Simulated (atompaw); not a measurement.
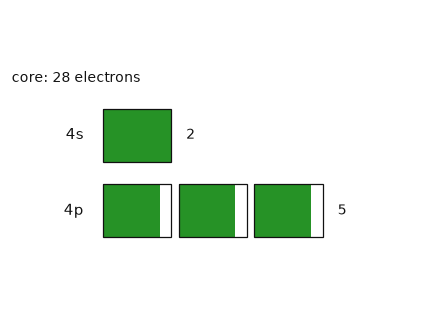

The valence shells of the reference configuration: a box for each of the 2l + 1 orbitals, shaded by the share of the shell that is filled, with the electron count at the right.

## Br: pseudopotential generation

System: bromine (Br, Z = 35), core [Ar] 3d10, reference valence 4s2 4p5, valence charge 7.
Method: PAW (atompaw) potential, LDA (PW92), scalar-relativistic, made with atompaw 4.2.0.5.

### Input
```
Br 35
LDA-PW scalarrelativistic loggrid 1500 logderivrange -3 5 201
4 4 3 0 0 0
4 1 5
0 0 0
c
c
c
v
c
c
v
c
1
1.40 1.15 1.20 1.15
y
-0.8
n
y
0.8
n
custom rrkj vanderbiltortho sinc
2 -0.5 ultrasoft
1.40
1.40
1.40
1.25
```

The lines that ask for output files, and the closing END, are left off the end of the input.

Launched with:
```bash
atompaw < Br.input > Br.log
```

### The program's output
```
 Completed calculations for Br (AE)

 Exchange-correlation type: LDA, Perdew-Wang correlation

 Radial integration grid is logarithmic
 r0 =   2.4221331E-04 h =   8.4774659E-03   n =      1500 rmax =   8.0000000E+01

 Scalar relativistic calculation

 AEatom converged in  35 iterations
   nz     =  35.00
   delta  =       1.108809354078E-15

 All Electron Orbital energies:
  n  l      occupancy      energy
  1  0      2.0000000E+00 -9.7723249E+02
  2  0      2.0000000E+00 -1.2719245E+02
  3  0      2.0000000E+00 -1.7433391E+01
  4  0      2.0000000E+00 -1.4934967E+00
  2  1      6.0000000E+00 -1.1229483E+02
  3  1      6.0000000E+00 -1.2730476E+01
  4  1      5.0000000E+00 -5.8817178E-01
  3  2      1.0000000E+01 -4.9242663E+00

 Total energy
   Total                    :    -5206.23116931474215

 ---
 Completed calculations for Br (SC)

 Exchange-correlation type: LDA, Perdew-Wang correlation

 Radial integration grid is logarithmic
 r0 =   2.4221331E-04 h =   8.4774659E-03   n =      1500 rmax =   8.0000000E+01

 Scalar relativistic calculation

 SCatom converged in   4 iterations
   nz     =  35.00
   delta  =       3.684453520403E-17

 Valence Electron Orbital energies:
  n  l      occupancy      energy
   4  0      2.0000000E+00 -1.4934967E+00
   4  1      5.0000000E+00 -5.8817178E-01

 Total energy
   Total                    :    -5206.23116930997367
   Valence                  :     -197.52783160675074

 PAW parameters:
       lmax =            1
         rc =    1.4022887205950398
        irc =         1023
   rc_shape =    1.1538299485541457
    rc_vloc =    1.2037995431352766
    rc_core =    1.1538299485541457
   Vloc: Non norm-conserving form with l= 2;e=  -5.0000E-01
   Projector type: RRKJ pseudization + Vanderbilt ortho.
   Sinc^2 compensation charge shape zeroed at   1.1538E+00

 Number of basis functions     4
 No.   n  nodes  l      Energy         Cp coeff         Occ
  1    4    3    0   -0.1493497E+01 -0.5981113E+04  0.2000000E+01
  2  999    4    0   -0.8000000E+00 -0.3609205E+04  0.0000000E+00
  3    4    2    1   -0.5881718E+00 -0.1933164E+02  0.5000000E+01
  4  999    3    1    0.8000000E+00 -0.1027622E+02  0.0000000E+00

 Eigenvalues of overlap operator (in the basis of projectors):
    1       -4.31947302E-02
    2        1.26883164E+00
    3        4.67916241E+03
    4        4.07964078E+07

The overlap operator has at least one negative eigenvalue!
It might be not positive definite...
Program is stopping.
This probably means that your projectors are too similar
or that your PAW basis is incomplete.
Advice: try to change your input parameters (f.i. : reference energies).
```

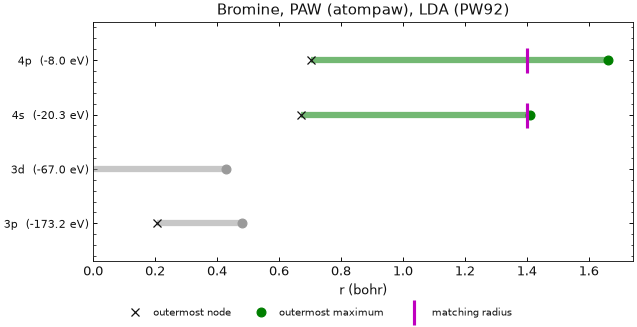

Outer shells of the all-electron reference atom: each bar runs from the outermost node (or the nucleus) to the outermost maximum of u(r); the tick is the radius chosen for the pseudo-wave. Shells without a tick have no pseudo-wave of their own. Levels, nodes and maxima are from ld1.x, scalar-relativistic.

- Radii against the shells: 4s: 1.40 bohr, between node and maximum; 4p: 1.40 bohr, between node and maximum.

### Outcome

| quantity | value |
| --- | --- |
| outcome | ended with an error |
| hardware | 1 CPU thread, shared host |
| wall time | 3.6 s |

### What went wrong

The generator stopped with the message “atompaw: The overlap operator has at least one negative eigenvalue!”. In words: the overlap operator built from these waves and projectors is not positive definite.
